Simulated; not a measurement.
**C2H3FInN: density, localisation and related maps**

The calculation's input:

```
crystal:
  periodic: [false, false, false]
  atoms:
    - {symbol: C, position_ang: [-1.375728, -0.622151, 0.046641]}
    - {symbol: In, position_ang: [0.654370, -0.050745, 0.210707]}
    - {symbol: F, position_ang: [1.828856, -1.119068, 1.338216]}
    - {symbol: C, position_ang: [1.791141, 1.521433, -0.621704]}
    - {symbol: N, position_ang: [2.350112, 2.403437, -1.111352]}
    - {symbol: H, position_ang: [-1.913463, 0.058117, -0.610766]}
    - {symbol: H, position_ang: [-1.822073, -0.611230, 1.040867]}
    - {symbol: H, position_ang: [-1.421115, -1.636894, -0.348408]}
basis:
  gaussian: {orbitals: def2-TZVPP}
hamiltonian: {xc: pbe0, dispersion: d4}
output: {orbitals: {seedname: orbitals}}
```

Run with:

```sh
dft run in.yaml --threads 2 --pin off --events-out ev --progress --plain --max-ram 32768MiB --backend cpu
```

Geometry: PBE0-D4/def2-TZVP; core potentials replace the inner electrons of In.

The calculation used RKS PBE0-D4/def2-TZVPP.

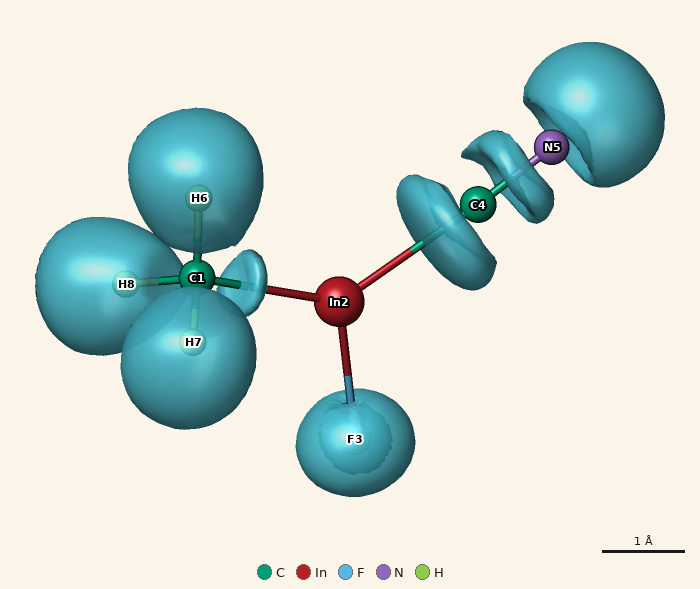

Figure 1. Isosurface of the electron localisation function at 0.8 (cyan), seen at a tilt. Core shells and regions of very low density are left out.

Where are the electrons localised?

Answer. The ELF exceeds this value in one region between bonded C–N atoms (shared pairs), three regions around hydrogen nuclei, two lobes of the valence shell of C pointing towards In (polar bonds), one lobe on N, pointing away from the bonds (lone pairs) and one region wrapped around F (its valence shell). Profiles from the grid: C–N (1.15 Å): the ELF peaks at about 0.85 between the atoms; a short, multiple covalent bond. In–F (1.95 Å): the ELF peaks at about 0.80 in the valence shell of F, 0.5 Å from its nucleus, and drops to about 0.15 between the two atoms.

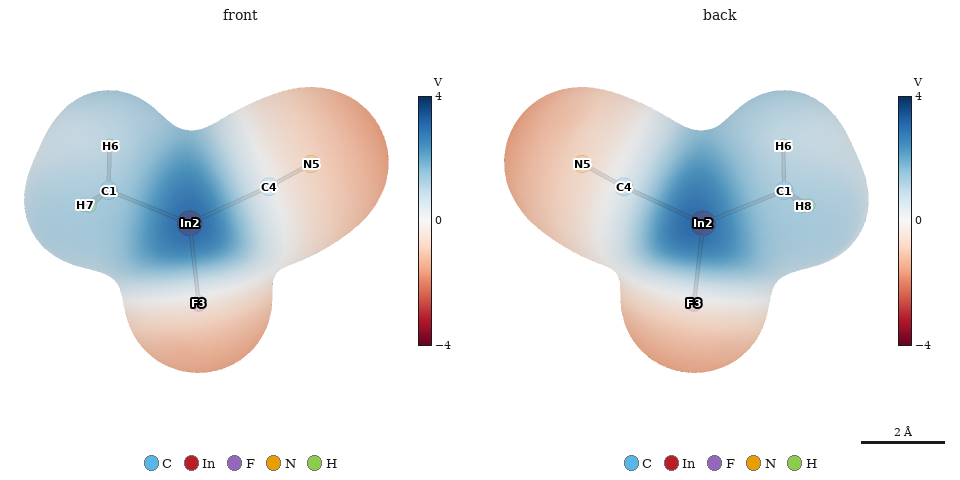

Figure 2. The electrostatic potential painted on the density surface at 0.001 e/bohr³, seen from the front and from behind; the colour scale runs from red (negative) to blue (positive).

Which sites attract a positive test charge, and which a negative one?

Answer. A positive charge is drawn to the negative regions and a negative charge to the positive ones. The most negative region (about −1.6 V) lies over N5, the most positive (about +3.1 V) over In2. N5 is a likely acceptor of a hydrogen bond.

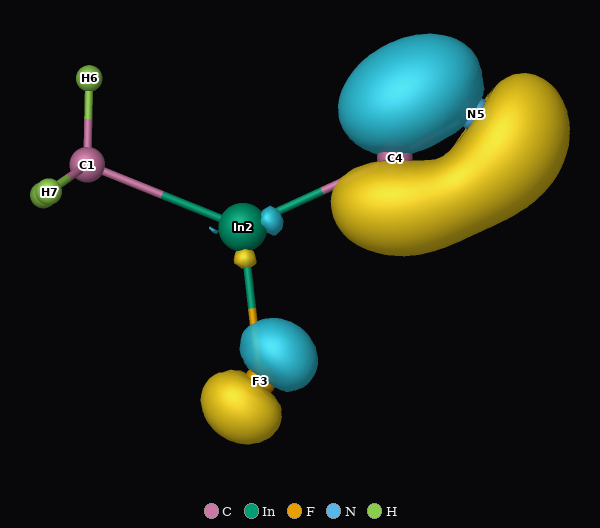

Figure 3. The HOMO−1 at ±0.15 Å⁻³ᐟ² (yellow and cyan are the two phases), seen across its widest extent.

Describe this orbital and give its energy.

Answer. Its weight (Hirshfeld) is mainly on N5 (about 50 %), C4 (about 35 %) and F3 (about 10 %). Its energy is −9.79 eV.

Cost: the PBE0-D4/def2-TZVPP single point behind this (8 atoms in its input) took 6 s of wall time on 2 threads (processor not recorded). The program was a development build.
